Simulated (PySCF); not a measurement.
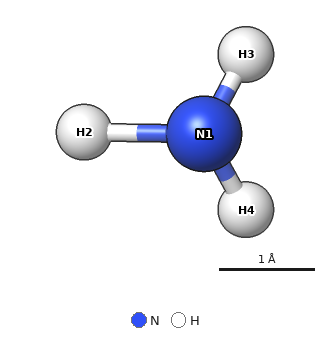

*The structure (ball-and-stick view, seen on its broad side; atoms are numbered from 1 in the order of the input).*

# NMR shielding calculation, with input and output: NH$_{3}$

NH$_{3}$ (ammonia), SMILES N, computed with GIAO B97-D/cc-pVTZ NMR shielding, non-relativistic, gas phase (PySCF 2.14.0).

Some settings of this run were made unusual or wrong on purpose. The geometry comes from this level: GFN2-xTB, altered. Figures and captions count atoms from 1; the log counts them from 0 in places.

## Input
```
{"job": {"kind": "nmr", "xc": "B97-D", "basis": "cc-pVTZ", "pop": true, "scf": {"max_cycle": 65}}, "charge": 0, "multiplicity": 1}
N      0.005567     0.002694     0.269341
H      1.200181    -0.255691    -0.219648
H     -0.630350    -0.700539    -0.086466
H     -0.289484     0.898682    -0.098925
```

The first line tells a small driver script what to run in PySCF; the rest is the geometry in Å.

Launched with:
```bash
OMP_NUM_THREADS=1 python <driver script> task.json out
```

## What the program printed
```
final grid: 27112 points
cycle   1  E = -56.4591057670  dE = -1.296e-01  |g| = 4.509e-01  |ddm| = 3.528e+00
cycle   2  E = -56.2977034058  dE =  1.614e-01  |g| = 9.159e-01  |ddm| = 1.732e+00
cycle   3  E = -56.5085871533  dE = -2.109e-01  |g| = 3.021e-02  |ddm| = 1.227e+00
cycle   4  E = -56.5088029928  dE = -2.158e-04  |g| = 1.072e-02  |ddm| = 5.758e-02
cycle   5  E = -56.5088336404  dE = -3.065e-05  |g| = 1.557e-03  |ddm| = 1.897e-02
cycle   6  E = -56.5088341831  dE = -5.427e-07  |g| = 5.914e-04  |ddm| = 3.058e-03
cycle   7  E = -56.5088342909  dE = -1.078e-07  |g| = 3.253e-05  |ddm| = 1.000e-03
cycle   8  E = -56.5088342913  dE = -3.177e-10  |g| = 2.571e-06  |ddm| = 4.952e-05
converged SCF energy = -56.5088342913

GIAO shielding tensors (ppm)
atom      isotropic    diamagn.    paramagn.     s11        s22        s33       span
  0 N      196.675     309.403    -112.728    142.952    172.360    274.713    131.761
  1 H       25.922      23.213       2.709     21.462     25.192     31.111      9.649
  2 H       29.833      30.612      -0.779     25.976     26.197     37.327     11.352
  3 H       29.834      30.611      -0.777     25.976     26.197     37.328     11.352
```

## What the run reported

| quantity | value |
| --- | --- |
| outcome | converged |
| total energy | −56.508834 hartree |
| HOMO | −5.82 eV |
| LUMO | −0.63 eV |
| dipole moment | 1.43 D |
| isotropic shielding, N | 196.7 ppm |
| isotropic shielding, H | 25.9 to 29.8 ppm |
| hardware | 1 CPU thread, shared host |
| wall time | 1.4 s |
| peak memory | 0.3 GiB |

Some settings of this run were drawn to be unusual or wrong. It converged; results that depend on the unusual settings are not reference values.

Hardware: one thread of Arm Neoverse V2. The machine was shared with other jobs.
